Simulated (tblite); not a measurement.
# Geometry relaxation, with input and output: C₄H₁₁AlCl₃N (part 1 of 4)

- system: C₄H₁₁AlCl₃N, SMILES C[N+](C)(C)[AlH2-][C](Cl)(Cl)Cl
- method: GFN2-xTB geometry optimisation, gas phase (tblite 0.8.0)

It belongs to a series of runs on one base structure; here: H on Al replaced by CCl3.

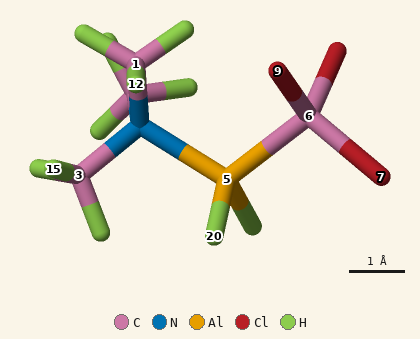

Fig. 1: The structure as given in the input (stick view, seen at a tilt; atoms are numbered from 1 in the order of the input). Sticks mark near contacts. Bond lengths as drawn: Al–C 2.00 Å, Al–H 1.59 to 1.61 Å, Al–N 1.90 Å, C–Cl 1.76 to 1.79 Å, C–H 1.10 to 1.12 Å and C–N 1.43 to 1.46 Å.

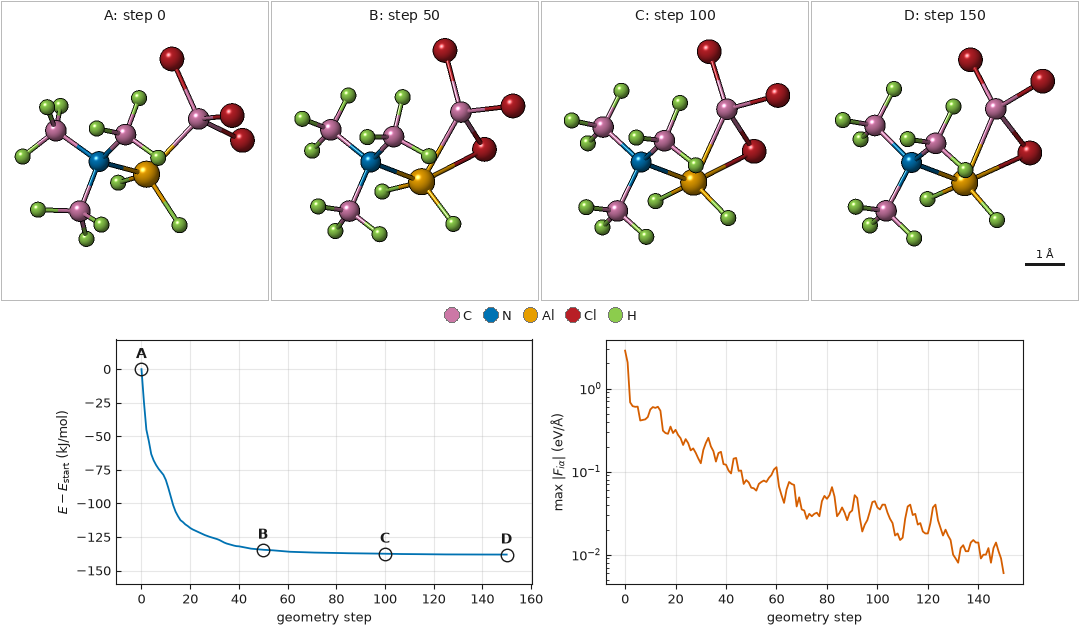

Fig. 2: Frames of the relaxation (ball-and-stick view, seen at a tilt) above the curves, on which the letters mark them (steps are counted from 0).

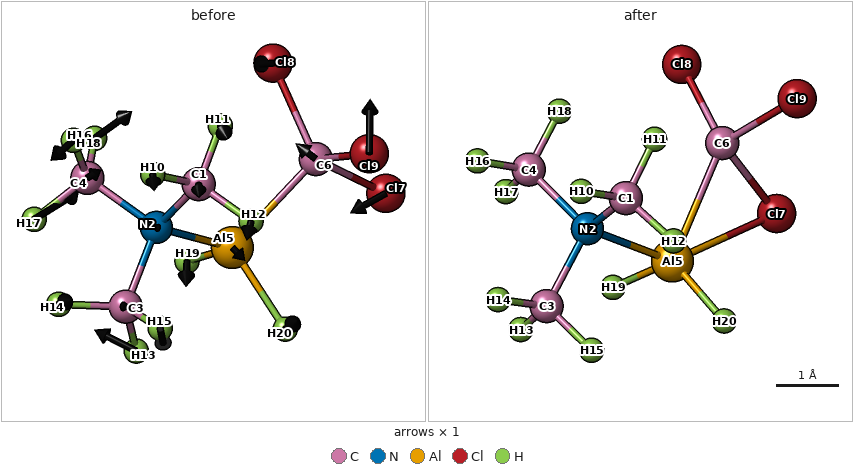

Fig. 3: Before (left) and after (right) the relaxation, at one scale (ball-and-stick view, seen at a tilt). The black arrows give the displacements, at true length. After 150 geometry steps the energy has fallen by 138.1 kJ/mol. Largest force component: 2.9 eV/Å at the start, 0.006 eV/Å at the end. The largest move after the best rigid fit is that of H17, 1.26 Å. By element the largest moves are H 1.26 Å, Cl 1.02 Å, C 0.43 Å, Al 0.31 Å, N 0.10 Å. Among the contacts that change: Al5–Cl7 3.024 → 2.297 Å, N2–Al5 1.899 → 2.050 Å, Al5–C6 1.995 → 2.103 Å, Al5–H20 1.610 → 1.554 Å. New bonds form: Al5–Cl7 (3.02 → 2.30 Å). Among the angles that change: Al5–C6–Cl7 106.2° → 71.1°, Al5–C6–Cl9 106.7° → 125.4°, H19–Al5–H20 106.2° → 124.8°. (Atoms are counted from 1 in the order of the input.)

The input that produced these results follows, with the program's output.

Input:
```
{"job": {"kind": "relax", "xc": "GFN2-xTB", "basis": "xTB"}, "charge": 0, "multiplicity": 1}
C      0.012900     1.085800    -1.009700
N     -0.637100     0.112600    -0.139400
C     -1.742100     0.698700     0.603600
C     -1.178500    -0.883500    -1.004600
Al     0.631900    -0.486800     1.139200
C      2.490800    -0.564500     0.418200
Cl     3.538500    -1.002500     1.793500
Cl     2.669000    -1.693800    -0.925500
Cl     2.910200     1.095700    -0.097900
H     -0.765700     1.440300    -1.738500
H      0.839900     0.552800    -1.509800
H      0.404600     1.918700    -0.399500
H     -1.709000     0.282900     1.640400
H     -2.714400     0.396300     0.166700
H     -1.627200     1.814900     0.660200
H     -1.321300    -0.411200    -1.987700
H     -2.190000    -1.146800    -0.627400
H     -0.578700    -1.804800    -1.113100
H      0.228000    -1.906000     1.730200
H      0.732900     0.511800     2.398100
```

The first line tells a small driver script what to run in tblite; the rest is the geometry in Å.

Launched with:
```bash
OMP_NUM_THREADS=1 python <driver script> task.json out
```

The program's output:
```
step      E/eV     max force
  0    -865.70347    2.971
  1    -865.95495    2.123
  2    -866.16962    0.796
  3    -866.25716    0.710
  4    -866.35870    0.779
  5    -866.40759    0.614
  6    -866.44317    0.437
  7    -866.47211    0.448
  8    -866.49483    0.447
  9    -866.51878    0.505
 10    -866.55847    0.600
 11    -866.61831    0.731
 12    -866.68521    0.843
 13    -866.75221    0.674
 14    -866.80293    0.703
 15    -866.83830    0.411
 16    -866.86875    0.359
 17    -866.88319    0.356
 18    -866.90137    0.441
 19    -866.91407    0.347
 20    -866.92897    0.429
 21    -866.94016    0.309
 22    -866.94892    0.283
 23    -866.95683    0.229
 24    -866.96659    0.364
 25    -866.97521    0.314
 26    -866.98367    0.259
 27    -866.99072    0.211
 28    -866.99747    0.204
 29    -867.00350    0.180
 30    -867.00888    0.155
 31    -867.01459    0.221
 32    -867.02217    0.283
 33    -867.03195    0.364
 34    -867.04184    0.279
 35    -867.04933    0.189
 36    -867.05484    0.164
 37    -867.05993    0.233
 38    -867.06521    0.241
 39    -867.06926    0.157
 40    -867.07061    0.165
 41    -867.07399    0.109
 42    -867.07655    0.109
 43    -867.08138    0.163
 44    -867.08533    0.170
 45    -867.08871    0.128
 46    -867.09052    0.112
 47    -867.09244    0.092
 48    -867.09395    0.095
 49    -867.09598    0.100
 50    -867.09732    0.073
 51    -867.09823    0.073
 52    -867.09905    0.078
 53    -867.10018    0.078
 54    -867.10164    0.097
 55    -867.10323    0.090
 56    -867.10464    0.093
 57    -867.10600    0.105
 58    -867.10752    0.101
 59    -867.10940    0.146
 60    -867.11137    0.141
 61    -867.11275    0.078
 62    -867.11345    0.060
 63    -867.11413    0.049
 64    -867.11473    0.084
 65    -867.11551    0.097
 66    -867.11647    0.082
 67    -867.11744    0.085
 68    -867.11807    0.042
 69    -867.11842    0.051
 70    -867.11869    0.043
 71    -867.11896    0.041
 72    -867.11925    0.027
 73    -867.11938    0.032
 74    -867.11952    0.032
 75    -867.11969    0.035
 76    -867.11994    0.040
 77    -867.12024    0.038
 78    -867.12057    0.045
 79    -867.12093    0.053
 80    -867.12139    0.050
 81    -867.12202    0.061
 82    -867.12278    0.079
 83    -867.12344    0.063
 84    -867.12384    0.040
 85    -867.12407    0.035
 86    -867.12425    0.040
 87    -867.12445    0.034
 88    -867.12469    0.040
 89    -867.12498    0.049
 90    -867.12534    0.045
 91    -867.12572    0.056
 92    -867.12603    0.051
 93    -867.12621    0.029
 94    -867.12632    0.022
 95    -867.12642    0.026
 96    -867.12660    0.033
 97    -867.12688    0.037
 98    -867.12729    0.047
 99    -867.12774    0.048
100    -867.12818    0.047
101    -867.12859    0.052
102    -867.12900    0.049
103    -867.12940    0.041
104    -867.12970    0.033
105    -867.12992    0.039
106    -867.13006    0.028
107    -867.13017    0.020
108    -867.13023    0.019
109    -867.13030    0.020
110    -867.13038    0.020
111    -867.13053    0.028
112    -867.13073    0.040
113    -867.13101    0.041
114    -867.13127    0.034
115    -867.13152    0.033
116    -867.13173    0.027
117    -867.13189    0.026
118    -867.13201    0.022
119    -867.13210    0.022
120    -867.13218    0.022
121    -867.13229    0.027
122    -867.13249    0.042
123    -867.13279    0.047
124    -867.13307    0.032
125    -867.13325    0.026
126    -867.13335    0.022
127    -867.13344    0.021
128    -867.13353    0.019
129    -867.13362    0.016
130    -867.13366    0.013
131    -867.13369    0.011
132    -867.13371    0.011
133    -867.13374    0.015
134    -867.13377    0.014
135    -867.13380    0.014
136    -867.13384    0.015
137    -867.13388    0.017
138    -867.13392    0.020
139    -867.13396    0.018
140    -867.13399    0.014
141    -867.13403    0.011
142    -867.13405    0.012
143    -867.13407    0.012
144    -867.13410    0.013
145    -867.13413    0.010
146    -867.13416    0.016
147    -867.13419    0.018
148    -867.13422    0.014
149    -867.13426    0.010
150    -867.13428    0.008
```

Trajectory as extended XYZ (Å, eV, eV/Å), 40 of the 151 frames kept, from step=0 to step=150:
```
20
Properties=species:S:1:pos:R:3:forces:R:3 step=0 energy=-865.70347
C     0.0129    1.0858   -1.0097   -0.4090   0.5180  -0.2390
N    -0.6371    0.1126   -0.1394   -0.2890   0.7500  -0.2240
C    -1.7421    0.6987    0.6036   -0.2670   0.7240   0.9670
C    -1.1785   -0.8835   -1.0046   -1.2570  -1.3090  -0.9050
Al    0.6319   -0.4868    1.1392    0.3690  -0.7270   2.8570
C     2.4908   -0.5645    0.4182   -0.0460   0.1870   0.0020
Cl    3.5385   -1.0025    1.7935   -0.1020  -0.0360  -0.3390
Cl    2.6690   -1.6938   -0.9255    0.3840  -0.1180  -0.2080
Cl    2.9102    1.0957   -0.0979    0.6870  -0.0300   0.0330
H    -0.7657    1.4403   -1.7385    0.8820   0.1300   0.3660
H     0.8399    0.5528   -1.5098   -0.3200   0.4810  -0.0690
H     0.4046    1.9187   -0.3995   -0.0860  -0.2580  -0.4040
H    -1.7090    0.2829    1.6404   -0.0290   0.3830  -0.5510
H    -2.7144    0.3963    0.1667    0.4130   0.7420   0.2860
H    -1.6272    1.8149    0.6602   -0.2920  -1.0340   0.0530
H    -1.3213   -0.4112   -1.9877   -0.1140  -0.6040  -0.0860
H    -2.1900   -1.1468   -0.6274    0.7210  -0.5430  -0.3830
H    -0.5787   -1.8048   -1.1131   -0.0100   0.4340   0.1830
H     0.2280   -1.9060    1.7302   -0.0820   0.1940  -0.6450
H     0.7329    0.5118    2.3981   -0.1530   0.1160  -0.6940
20
Properties=species:S:1:pos:R:3:forces:R:3 step=4 energy=-866.35870
C    -0.0089    1.0982   -1.0077   -0.0110   0.0540  -0.0610
N    -0.6626    0.1148   -0.1522    0.1300  -0.1390   0.0710
C    -1.7430    0.7123    0.6287   -0.0260   0.0640   0.0420
C    -1.2189   -0.9178   -1.0385    0.0600  -0.0420   0.1200
Al    0.6633   -0.5428    1.3665    0.1050   0.0480  -0.5980
C     2.4690   -0.5423    0.4000   -0.0620   0.0450  -0.2490
Cl    3.5219   -1.0124    1.7615   -0.2630  -0.1050   0.0340
Cl    2.7171   -1.6970   -0.9423    0.1300   0.1400   0.0260
Cl    2.9975    1.0879   -0.0963    0.2900  -0.0690  -0.0590
H    -0.7106    1.4889   -1.7450   -0.0860   0.2010  -0.0620
H     0.8084    0.6065   -1.5244    0.0990  -0.0210  -0.1360
H     0.4044    1.9152   -0.4268    0.0260   0.0740   0.1760
H    -1.7118    0.3068    1.6398   -0.0180  -0.0330   0.1470
H    -2.7075    0.4806    0.1932   -0.2780   0.1090  -0.0290
H    -1.6504    1.7888    0.6806    0.1490   0.2130   0.1180
H    -1.3492   -0.4849   -2.0327   -0.1460  -0.2830  -0.0410
H    -2.1811   -1.2398   -0.6511    0.0260  -0.2750  -0.0800
H    -0.5616   -1.7825   -1.0972    0.1760  -0.0070   0.0020
H     0.2026   -1.9315    1.6764   -0.2500  -0.5790   0.0890
H     0.7163    0.5617    2.3646   -0.0520   0.6020   0.4910
20
Properties=species:S:1:pos:R:3:forces:R:3 step=8 energy=-866.49483
C    -0.0127    1.1098   -1.0139   -0.0320  -0.0230   0.0430
N    -0.6714    0.1134   -0.1556   -0.1280   0.0940  -0.0910
C    -1.7508    0.7257    0.6395    0.0270   0.0110  -0.0800
C    -1.2173   -0.9419   -1.0343    0.0990  -0.0160   0.0590
Al    0.6786   -0.5500    1.3786   -0.1880   0.0870   0.0680
C     2.4596   -0.5235    0.3528    0.0390   0.0740  -0.0360
Cl    3.4552   -1.0363    1.7605   -0.4250  -0.0700   0.1180
Cl    2.7580   -1.6781   -0.9541    0.0740  -0.0310  -0.1870
Cl    3.0826    1.0767   -0.1104    0.1720   0.0450  -0.1090
H    -0.7060    1.5357   -1.7485   -0.0430  -0.0060   0.1130
H     0.8064    0.6267   -1.5489   -0.0730   0.0260   0.0300
H     0.4054    1.9166   -0.4095   -0.0100  -0.1110   0.0440
H    -1.7182    0.3120    1.6546   -0.0450  -0.0060  -0.1200
H    -2.7350    0.5322    0.2049    0.0750   0.0450   0.0410
H    -1.6284    1.8059    0.7090    0.1290  -0.0530   0.0610
H    -1.3819   -0.5586   -2.0461    0.0030  -0.0180   0.0900
H    -2.1694   -1.3188   -0.6658    0.1100  -0.0600   0.1580
H    -0.5215   -1.7776   -1.0908    0.1460  -0.0120   0.0360
H     0.1618   -2.0080    1.6666    0.1080   0.3320  -0.0310
H     0.6997    0.6489    2.4085   -0.0390  -0.3080  -0.2100
20
Properties=species:S:1:pos:R:3:forces:R:3 step=12 energy=-866.68521
C    -0.0317    1.1305   -1.0177   -0.1240  -0.1520   0.1760
N    -0.7174    0.1405   -0.1850    0.4860  -0.5840   0.3650
C    -1.7618    0.7660    0.6344    0.1900  -0.2740  -0.0830
C    -1.1730   -1.0058   -0.9987    0.0110   0.1880   0.0060
Al    0.6357   -0.5093    1.3384    0.5040  -0.1830   0.0860
C     2.4581   -0.4592    0.2367   -0.2680  -0.0070  -0.1120
Cl    3.0971   -1.1078    1.8171   -0.4360   0.3110  -0.4550
Cl    2.8587   -1.6428   -1.0492   -0.0240   0.1290   0.2800
Cl    3.3079    1.0647   -0.1856   -0.0310  -0.3650   0.2890
H    -0.7357    1.6107   -1.6953   -0.0330   0.1280  -0.1690
H     0.7776    0.6567   -1.5784   -0.1720   0.0290   0.0480
H     0.4048    1.8666   -0.3419    0.1130   0.0850  -0.1270
H    -1.7507    0.3056    1.6224    0.0060  -0.2020   0.1390
H    -2.7613    0.6332    0.2288   -0.0560   0.2300  -0.2410
H    -1.5138    1.8139    0.7851   -0.2030   0.0310  -0.0970
H    -1.4336   -0.6896   -2.0073    0.1010   0.1620  -0.1890
H    -2.0734   -1.4702   -0.6044    0.1190  -0.0220   0.4030
H    -0.3798   -1.7669   -1.0617   -0.1380   0.2830   0.1150
H     0.1381   -1.9876    1.6503    0.0440   0.4760  -0.1240
H     0.6491    0.6613    2.4089   -0.0880  -0.2610  -0.3090
20
Properties=species:S:1:pos:R:3:forces:R:3 step=15 energy=-866.83830
C    -0.0485    1.1219   -1.0018    0.0950   0.1120  -0.0450
N    -0.6923    0.1124   -0.1633   -0.0470   0.2480   0.0160
C    -1.7479    0.7498    0.6284   -0.0670   0.0220   0.2310
C    -1.1628   -1.0075   -0.9877   -0.0260  -0.0420   0.0560
Al    0.6667   -0.5130    1.3386    0.2940   0.0030  -0.2870
C     2.4296   -0.4419    0.1987   -0.1580   0.0290  -0.3070
Cl    2.9565   -1.0955    1.7959   -0.0750   0.1290  -0.1170
Cl    2.8787   -1.6303   -1.0553   -0.0470  -0.0700   0.1190
Cl    3.3583    1.0336   -0.1774    0.0010  -0.0820   0.2460
H    -0.7459    1.6283   -1.6847    0.0080  -0.1540   0.1730
H     0.7506    0.6641   -1.5780    0.0080  -0.0890  -0.1110
H     0.4144    1.8560   -0.3392    0.0240   0.0670  -0.0650
H    -1.7608    0.2830    1.6158   -0.0620  -0.1470   0.0410
H    -2.7566    0.6750    0.2093    0.2370   0.0080  -0.2150
H    -1.5029    1.8050    0.7916   -0.0910  -0.2250  -0.0730
H    -1.4312   -0.6946   -2.0048    0.0220   0.0670   0.2040
H    -2.0297   -1.4982   -0.5406    0.1440   0.0960   0.0970
H    -0.3543   -1.7407   -1.0441    0.0080  -0.0090  -0.0690
H     0.1451   -1.9124    1.6327   -0.2150  -0.2760  -0.0170
H     0.6277    0.6155    2.3630   -0.0520   0.3110   0.1240
20
Properties=species:S:1:pos:R:3:forces:R:3 step=19 energy=-866.91407
C    -0.0410    1.1292   -0.9982   -0.0170  -0.0490   0.0300
N    -0.6838    0.1278   -0.1513    0.2410  -0.1870   0.1330
C    -1.7466    0.7382    0.6453    0.0730  -0.0650  -0.1550
C    -1.1449   -1.0068   -0.9619    0.1100   0.0630   0.0810
Al    0.6909   -0.5089    1.3110   -0.2910   0.0030   0.1890
C     2.4024   -0.4238    0.1224    0.0570  -0.0470   0.1000
Cl    2.8651   -1.0760    1.7723    0.0930  -0.0210  -0.0370
Cl    2.8887   -1.6451   -1.0551    0.0180  -0.1030  -0.1130
Cl    3.3989    1.0134   -0.1388    0.0240   0.0720  -0.0190
H    -0.7588    1.6213   -1.6550   -0.1040   0.0630  -0.0730
H     0.7357    0.6562   -1.5979   -0.0350   0.0170  -0.0040
H     0.4282    1.8656   -0.3453    0.0900   0.0640  -0.0640
H    -1.7822    0.2453    1.6190   -0.0900  -0.0650  -0.0700
H    -2.7224    0.6941    0.1643   -0.0650  -0.1080  -0.0940
H    -1.5024    1.7820    0.8006    0.0250   0.1380   0.2070
H    -1.4354   -0.6924   -1.9665   -0.0880   0.0700   0.0340
H    -1.9855   -1.5063   -0.4878    0.0150   0.0160   0.1060
H    -0.3298   -1.7304   -1.0468    0.0410   0.0290  -0.0060
H     0.1097   -1.9203    1.6142   -0.0820   0.0430  -0.1080
H     0.6081    0.6478    2.3527   -0.0160   0.0650  -0.1380
```

The GFN2-xTB geometry optimisation behind this (20 atoms in its input) took 2 s of wall time on one thread of Arm Neoverse V1, with a peak memory of 0.18 GiB. The host was shared with other jobs.
